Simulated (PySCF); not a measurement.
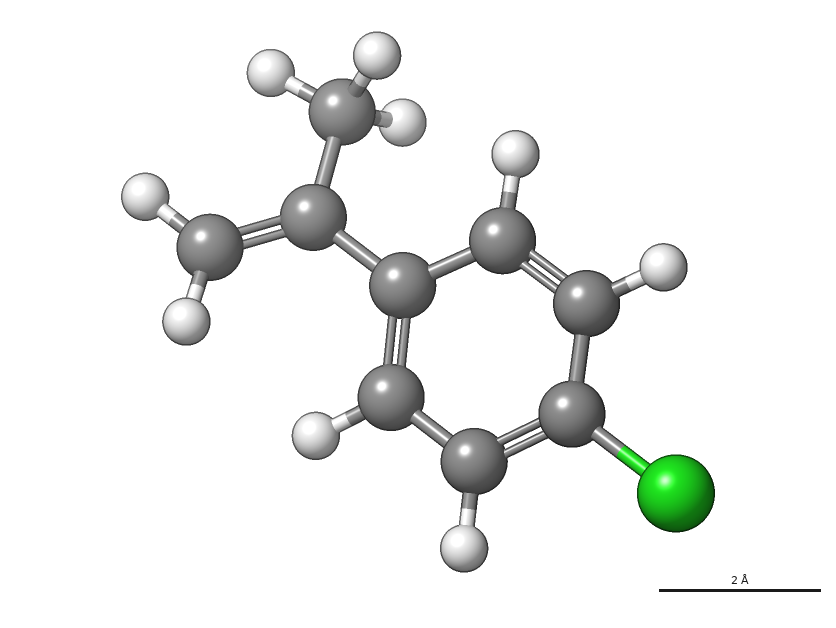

A ball-and-stick model of a molecule. Double and triple bonds are drawn as two and three sticks. Colours: carbon grey, chlorine green, hydrogen white.

The computed structure is the end point of a PBE0-D3(BJ)/def2-SVP optimisation. No frequency run is at hand to confirm it as a minimum.

Which formula does it have?

Answer. C9H9Cl, 19 atoms: 9 carbon, 9 hydrogen and 1 chlorine.

How many bonds of each kind are drawn?

Answer. 9 C–C, 9 C–H, 1 C–Cl.

Give the symmetry (Schoenflies symbol).

Answer. C1.

Write the SMILES.

Answer. C=C(C)c1ccc(Cl)cc1

Name functional groups in it.

Answer. Among them: alkene, C–Cl bond.

More results for the same structure follow; atom numbers are the same in all pictures, views and colours differ.

### Shape

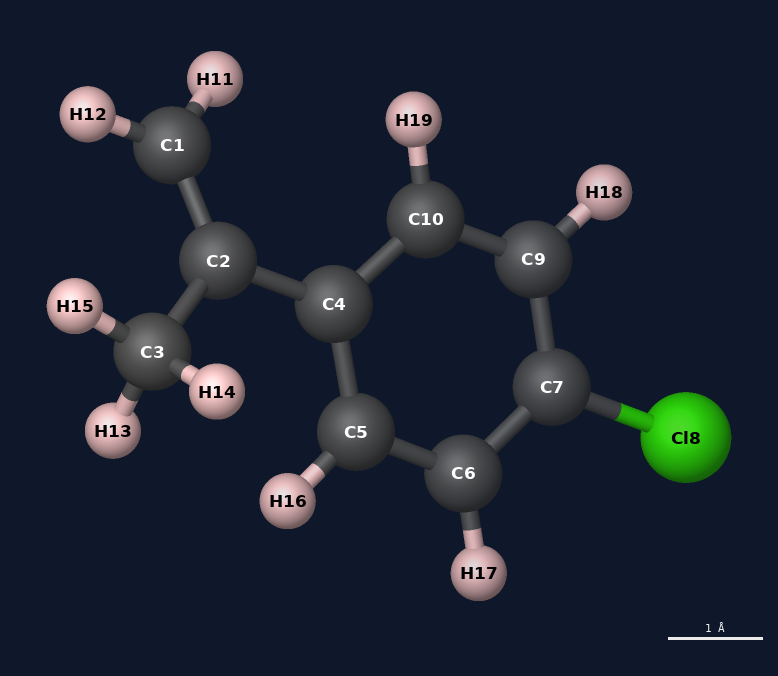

No frequency run is at hand to confirm it as a minimum.

Which atoms are bonded, and how long are the bonds? Leave out bonds to hydrogen.

```csv
bond,length (Å),order
C1–C2,1.343,double
C2–C3,1.502,single
C2–C4,1.483,single
C4–C5,1.403,aromatic
C4–C10,1.405,aromatic
C5–C6,1.392,aromatic
C6–C7,1.392,aromatic
C7–Cl8,1.732,single
C7–C9,1.395,aromatic
C9–C10,1.389,aromatic
```

### Ring current

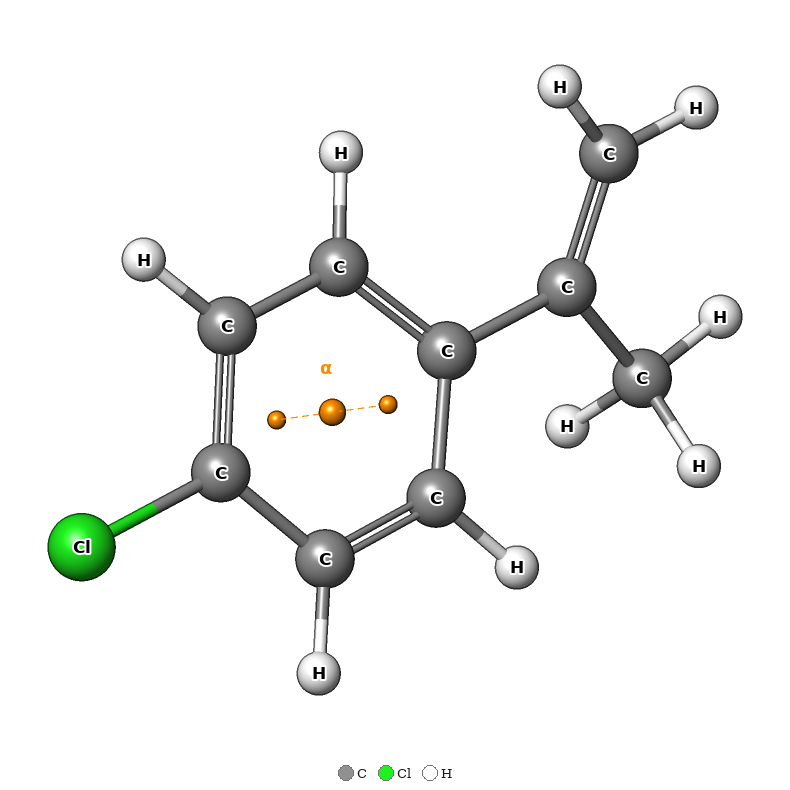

The small points mark where nucleus-independent chemical shifts (NICS) were computed: at the centre of each lettered ring and 1 Å above and below it. No frequency run is at hand to confirm it as a minimum. Method: GIAO PBE0/pcSseg-1 NMR shielding, non-relativistic, IEF-PCM tetrahydrofuran (PySCF 2.14.0).

Give NICS(0), NICS(1) and the out-of-plane component NICS(1)zz for each ring (means of the two sides).

```csv
ring,members,NICS(0),NICS(1),NICS(1)zz
α,C6,−8.5,−10.7,−25.6
```

Values in ppm.

What do the values say about the ring currents?

Answer. Ring α: diatropic, as in an aromatic ring. NICS is one index among several.

### Electronic properties

No frequency run is at hand to confirm it as a minimum. Level of theory: PBE0/pcSseg-1 in benzene (IEF-PCM) (PySCF 2.14.0).

Estimate the LUMO energy (Kohn–Sham orbital).

Answer. −1.14 eV.

What is the dipole moment?

Answer. 2.18 D.

Give the HOMO energy (Kohn–Sham orbital) at this level.

Answer. −6.61 eV.

### NMR shielding

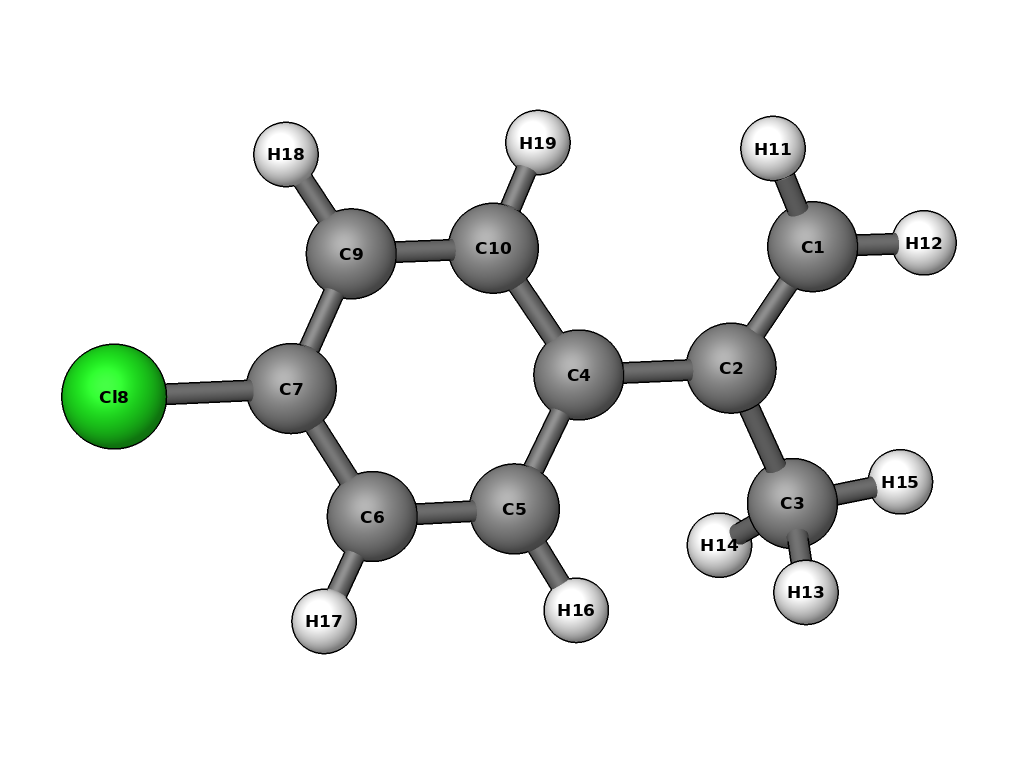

No frequency run is at hand to confirm it as a minimum. Properties computed with GIAO PBE0/pcSseg-1 NMR shielding, non-relativistic, IEF-PCM tetrahydrofuran (PySCF 2.14.0). Principal shieldings σ11 ≤ σ22 ≤ σ33, span Ω = σ33 − σ11, skew κ = 3(σiso − σ22)/Ω.

Give the shielding tensors of the C atoms.

```csv
atom,σ11,σ22,σ33,σiso,Ω,κ
C1,−35.7,76.3,149.7,63.4,185.5,−0.21
C2,−86.6,33.0,153.6,33.3,240.1,0.00
C3,145.9,155.5,182.6,161.4,36.7,0.48
C4,−50.6,1.3,170.1,40.3,220.7,0.53
C5,−47.4,33.0,171.8,52.5,219.2,0.27
C6,−48.8,42.3,156.3,49.9,205.2,0.11
C7,−58.6,60.0,121.3,40.9,179.9,−0.32
C9,−48.1,42.2,155.8,50.0,203.9,0.11
C10,−48.7,36.6,167.7,51.9,216.3,0.21
```

Shieldings and span in ppm.

Wall time of the runs with 19 atoms in the input: PBE0/pcSseg-1 NMR shielding (2 runs), 72 to 75 s each; PBE0-D3(BJ)/def2-SVP geometry optimisation, 5.3 min. They ran on one thread of Arm Neoverse N1. Each time covers all that its run computed. The hosts were shared with other jobs, which can slow a run.
